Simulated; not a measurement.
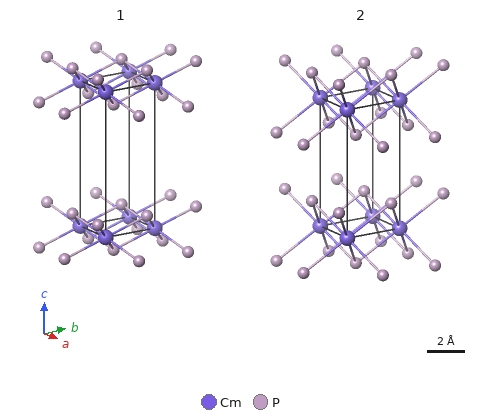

Two geometries of solid CmP2 (built on the CdI2 type) (coarse preliminary run), drawn at one scale. One is the start of a relaxation, the other its converged end. Style: ball-and-stick. Shown: the cell of the calculation, slightly off an axis.

The calculation used DFT LDA, scalar-relativistic, plane waves, PAW. Set-up: plane-wave cutoff 420 eV; k-point mesh 6 × 6 × 4; occupations gaussian; smearing width 0.05 eV; collinear spin; cell relaxed at fixed volume; force threshold 0.04 eV/Å; at most 40 steps.

Which geometry has the lower energy?

Structure 1 is the relaxed one. The largest moves relative to the cell, 0.96 Å, are those of P atoms. Cm stays in place. The drawn cell changes at constant volume: a = b 4.428 → 4.161 Å (−6.0 %), c 7.144 → 8.092 Å (+13.3 %). Some distances before and after: Cm–P 3.127 → 2.632 Å. Among the angles between lasting bonds that change: Cm–P–Cm 90.2° → 104.5°, P–Cm–P 89.8° → 75.5°, P–Cm–P 90.2° → 104.5°. The space group stays P-3m1 (No. 164). The energy falls by 2.450 eV per cell of the calculation in 8 accepted moves (9 points after the start). Largest force component: 1.9 eV/Å at the start, 0.02 eV/Å at the end. Pressure: −10.78 GPa at the start and −0.40 GPa at the end. At 1 point the geometry stayed and the basis and grid were re-selected for the new cell (energy shift of 10.0 meV per cell of the calculation at most each time). The run may lie on a higher electronic state than the lowest, so the end point isn't shown to be the ground-state structure.

Run time: the LDA fixed-volume relaxation behind this (3 atoms in its input) took 45 s of wall time on 4 threads of Arm Neoverse N1, with a peak memory of 0.52 GiB. The command was `dft run input.yaml --threads 4 --pin off --max-ram 4096MiB --backend cpu --events-out ev --progress --plain --runs-dir out`. The host was shared with other jobs. The program was a development build.
